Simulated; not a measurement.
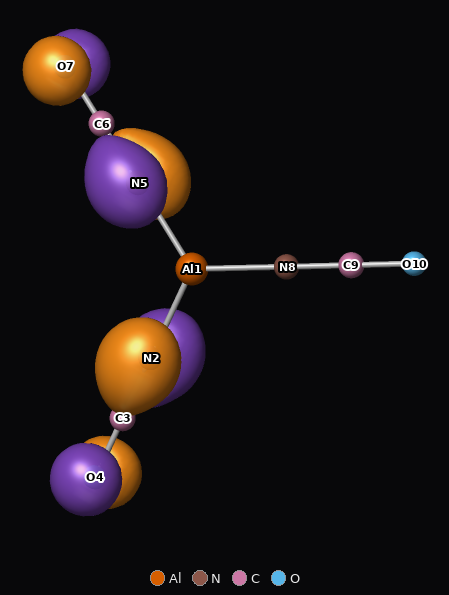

C3AlN3O3 (Al(NCO)3). The HOMO−1 at ±0.15 Å⁻³ᐟ² (orange and purple are the two phases), seen at a tilt.

Geometry: PBE0-D4/def2-SVP.

All numbers below come from RKS PBE0-D4/def2-TZVP.

Input file:

```
crystal:
  periodic: [false, false, false]
  atoms:
    - {symbol: Al, position_ang: [-0.001197, -0.001465, -0.001812]}
    - {symbol: N, position_ang: [1.753868, -0.003734, -0.007920]}
    - {symbol: C, position_ang: [2.955815, -0.005723, -0.010644]}
    - {symbol: O, position_ang: [4.121236, -0.007638, -0.013288]}
    - {symbol: N, position_ang: [-0.876234, 1.519902, 0.003271]}
    - {symbol: C, position_ang: [-1.469648, 2.565144, 0.007686]}
    - {symbol: O, position_ang: [-2.045298, 3.578467, 0.011970]}
    - {symbol: N, position_ang: [-0.880864, -1.520128, 0.000198]}
    - {symbol: C, position_ang: [-1.485682, -2.558825, 0.003618]}
    - {symbol: O, position_ang: [-2.072006, -3.566010, 0.006930]}
basis:
  gaussian: {orbitals: def2-TZVP, initial_orbitals: start.molden}
hamiltonian: {xc: pbe0, dispersion: d4}
scf: {omitted_lower_state_checks: [starts]}
output: {orbitals: {seedname: orbitals}}
```

Command:

```sh
dft run in.yaml --threads 4 --pin off --events-out ev --progress --plain --max-ram 4787MiB
```

### Describe this orbital and give its energy.

It lies mainly on N2 (about 25 %), N5 (about 25 %), O7 (about 15 %) and O4 (about 15 %); it changes sign across the molecular plane (π type). It is one of a degenerate set, so its orientation is arbitrary. Its energy is −9.20 eV.

The PBE0-D4/def2-TZVP single point behind this (10 atoms in its input) took 6 s on 4 threads of AMD EPYC 7R43. The host was shared, and the program was a development build.
